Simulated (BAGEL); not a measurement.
**UHF/def2-SVPD (density fitting with qzvpp-jkfit) run of CH6NSi (SMILES CN[SiH2])**

Aim: the vertical doublet–quartet gap of CH6NSi at UHF/def2-SVPD (density fitting with qzvpp-jkfit), from 2 runs. 

The results are computed with BAGEL 1.2.2.

2 further runs of the same task are left out: 2 set aside as unsound or not needed.

### Step 1. The molecule

CH6NSi has 9 atoms, charge 0, and is taken as a doublet. As SMILES, `CN[SiH2]`. The shape is that of a PBE0-D4/def2-TZVP optimisation. This is one conformer, not always the lowest.

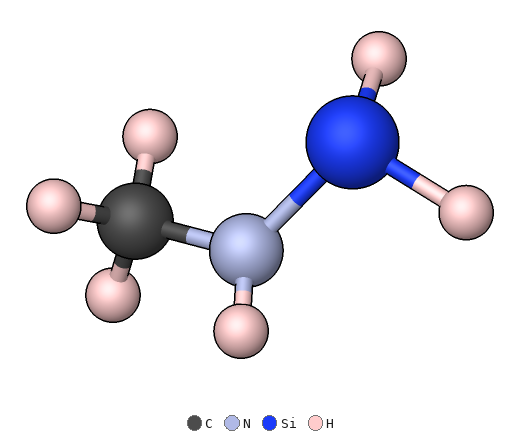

The structure, seen from a chosen angle (carbon dark grey, nitrogen light blue, silicon blue, hydrogen pink).

### Step 2. A single-point energy at UHF/def2-SVPD (density fitting with qzvpp-jkfit)

File input.json:

```json
{ "bagel" : [

{
  "title" : "molecule",
  "basis" : "def2-svpd.json",
  "df_basis" : "qzvpp-jkfit",
  "angstrom" : true,
  "geometry" : [
    { "atom" : "C", "xyz" : [   -0.456800,    0.543200,   -0.985800 ] },
    { "atom" : "N", "xyz" : [    0.351000,    0.374300,    0.200700 ] },
    { "atom" : "Si", "xyz" : [    0.668300,   -1.140200,    0.954400 ] },
    { "atom" : "H", "xyz" : [   -1.199800,   -0.255900,   -1.036400 ] },
    { "atom" : "H", "xyz" : [    0.125800,    0.513900,   -1.914600 ] },
    { "atom" : "H", "xyz" : [   -1.000400,    1.492200,   -0.954800 ] },
    { "atom" : "H", "xyz" : [    1.016700,    1.117900,    0.345800 ] },
    { "atom" : "H", "xyz" : [   -0.640500,   -1.855800,    1.066000 ] },
    { "atom" : "H", "xyz" : [    1.224200,   -0.836000,    2.307600 ] }
  ]
},
{ "title" : "uhf", "nopen" : 1 },
{ "title" : "print", "file" : "orbitals.molden", "orbitals" : true }

]}
```

The basis set def2-SVPD is read from a file made from the Basis Set Exchange's data (not shown).

Launch:

```
$ BAGEL_NUM_THREADS=1 BAGEL input.json > input.out
```

The log of the run:

```text
* using 1 threads per process

  ===============================================================
  ===============================================================

  *** Geometry ***

  { "atom" : "C", "xyz" : [     -0.863227,      1.026499,     -1.862892 ] },
  { "atom" : "N", "xyz" : [      0.663294,      0.707324,      0.379268 ] },
  { "atom" : "Si", "xyz" : [      1.262904,     -2.154666,      1.803555 ] },
  { "atom" : "H", "xyz" : [     -2.267293,     -0.483581,     -1.958512 ] },
  { "atom" : "H", "xyz" : [      0.237728,      0.971130,     -3.618070 ] },
  { "atom" : "H", "xyz" : [     -1.890482,      2.819849,     -1.804311 ] },
  { "atom" : "H", "xyz" : [      1.921285,      2.112525,      0.653467 ] },
  { "atom" : "H", "xyz" : [     -1.210370,     -3.506954,      2.014448 ] },
  { "atom" : "H", "xyz" : [      2.313403,     -1.579811,      4.360732 ] },

  Number of auxiliary basis functions:      388

  Since a DF basis is specified, we compute 2- and 3-index integrals:
    o Being stored without compression. Storage requirement is 0.039 GB

  Number of basis functions:      112
  Number of electrons      :       33

    * METHOD: MOLECULE                             0.17

  *** Open-shell HF ***

  === Nuclear Repulsion ===
   107.9758273257

      * DIIS with orbital gradients will be used.

  === UHF iteration (def2-svpd.json) ===
      0       -384.39918530          0.02981748           0.10
      1       -384.51071060          0.02028582           0.10
      2       -384.54043239          0.01188293           0.10
      3       -384.55800268          0.00134722           0.10
      4       -384.55861660          0.00043448           0.10
      5       -384.55868862          0.00013701           0.11
      6       -384.55870885          0.00003960           0.10
      7       -384.55871146          0.00001297           0.10
      8       -384.55871193          0.00000556           0.10
      9       -384.55871204          0.00000232           0.10
     10       -384.55871206          0.00000123           0.10
     11       -384.55871207          0.00000060           0.11
     12       -384.55871207          0.00000035           0.10
     13       -384.55871207          0.00000014           0.11
     14       -384.55871207          0.00000005           0.10
     15       -384.55871207          0.00000002           0.10
     16       -384.55871207          0.00000001           0.10
     17       -384.55871207          0.00000001           0.10
    * SCF iteration converged.

    * S^2 (UHF) is 0.7566

    * Permanent dipole moment:
           (   -0.052505,    -0.418140,     0.340427) a.u.

    * METHOD: UHF                                  2.02

    * METHOD: PRINT                                0.03

  ===============================================================
```

Wall time 2.4 s (1 thread of Arm Neoverse V1, shared host); peak memory 0.12 GiB.

### Step 3. The quartet, same level

File input.json:

```json
{ "bagel": [

{
  "title": "molecule",
  "basis": "def2-svpd.json",
  "df_basis": "qzvpp-jkfit",
  "angstrom": true,
  "geometry": [
    { "atom": "C", "xyz": [   -0.456800,    0.543200,   -0.985800 ] },
    { "atom": "N", "xyz": [    0.351000,    0.374300,    0.200700 ] },
    { "atom": "Si", "xyz": [    0.668300,   -1.140200,    0.954400 ] },
    { "atom": "H", "xyz": [   -1.199800,   -0.255900,   -1.036400 ] },
    { "atom": "H", "xyz": [    0.125800,    0.513900,   -1.914600 ] },
    { "atom": "H", "xyz": [   -1.000400,    1.492200,   -0.954800 ] },
    { "atom": "H", "xyz": [    1.016700,    1.117900,    0.345800 ] },
    { "atom": "H", "xyz": [   -0.640500,   -1.855800,    1.066000 ] },
    { "atom": "H", "xyz": [    1.224200,   -0.836000,    2.307600 ] }
  ]
},
{
  "title": "uhf",
  "nopen": 3
},
{
  "title": "print",
  "file": "orbitals.molden",
  "orbitals": true
}

]}
```

The basis set def2-SVPD is read from a file made from the Basis Set Exchange's data (not shown).

Launch:

```
$ BAGEL_NUM_THREADS=1 BAGEL input.json > input.out
```

The log of the run:

```text
* using 1 threads per process

  ===============================================================
  ===============================================================

  *** Geometry ***

  { "atom" : "C", "xyz" : [     -0.863227,      1.026499,     -1.862892 ] },
  { "atom" : "N", "xyz" : [      0.663294,      0.707324,      0.379268 ] },
  { "atom" : "Si", "xyz" : [      1.262904,     -2.154666,      1.803555 ] },
  { "atom" : "H", "xyz" : [     -2.267293,     -0.483581,     -1.958512 ] },
  { "atom" : "H", "xyz" : [      0.237728,      0.971130,     -3.618070 ] },
  { "atom" : "H", "xyz" : [     -1.890482,      2.819849,     -1.804311 ] },
  { "atom" : "H", "xyz" : [      1.921285,      2.112525,      0.653467 ] },
  { "atom" : "H", "xyz" : [     -1.210370,     -3.506954,      2.014448 ] },
  { "atom" : "H", "xyz" : [      2.313403,     -1.579811,      4.360732 ] },

  Number of auxiliary basis functions:      388

  Since a DF basis is specified, we compute 2- and 3-index integrals:
    o Being stored without compression. Storage requirement is 0.039 GB

  Number of basis functions:      112
  Number of electrons      :       33

    * METHOD: MOLECULE                             0.17

  *** Open-shell HF ***

  === Nuclear Repulsion ===
   107.9758273257

      * DIIS with orbital gradients will be used.

  === UHF iteration (def2-svpd.json) ===
      0       -384.16516978          0.02206040           0.10
      1       -384.29766961          0.01510764           0.10
      2       -384.33747361          0.00665635           0.10
      3       -384.34930861          0.00277485           0.10
      4       -384.35502599          0.00103596           0.10
      5       -384.35573888          0.00042790           0.10
      6       -384.35600832          0.00019935           0.10
      7       -384.35609409          0.00011698           0.10
      8       -384.35613805          0.00007058           0.10
      9       -384.35615369          0.00004157           0.10
     10       -384.35616072          0.00002400           0.10
     11       -384.35616267          0.00001121           0.10
     12       -384.35616299          0.00000615           0.10
     13       -384.35616306          0.00000303           0.10
     14       -384.35616307          0.00000191           0.10
     15       -384.35616308          0.00000118           0.10
     16       -384.35616309          0.00000070           0.10
     17       -384.35616309          0.00000043           0.10
     18       -384.35616309          0.00000021           0.10
     19       -384.35616309          0.00000012           0.10
     20       -384.35616309          0.00000007           0.10
     21       -384.35616309          0.00000005           0.10
     22       -384.35616309          0.00000003           0.10
     23       -384.35616309          0.00000001           0.10
     24       -384.35616309          0.00000001           0.10
    * SCF iteration converged.

    * S^2 (UHF) is 3.7656

    * Permanent dipole moment:
           (    0.987078,    -0.069448,     0.789640) a.u.

    * METHOD: UHF                                  2.69

    * METHOD: PRINT                                0.03

  ===============================================================
```

It took 3.3 s on 1 thread of Arm Neoverse V1, shared host; peak memory 0.12 GiB.

### Step 4. Results

Level: UHF/def2-SVPD (density fitting with qzvpp-jkfit).

| quantity | value |
| --- | --- |
| doublet: total energy | -384.55871 Eh |
| doublet: dipole moment | 1.38 D |
| doublet: ⟨S²⟩ | 0.757 |
| quartet: total energy | -384.35616 Eh |
| quartet: dipole moment | 3.22 D |
| quartet: ⟨S²⟩ | 3.766 |
| vertical energy of the quartet above the doublet | 5.512 eV |

**Reading.** At this shape the quartet lies 5.51 eV (532 kJ/mol) above the doublet.
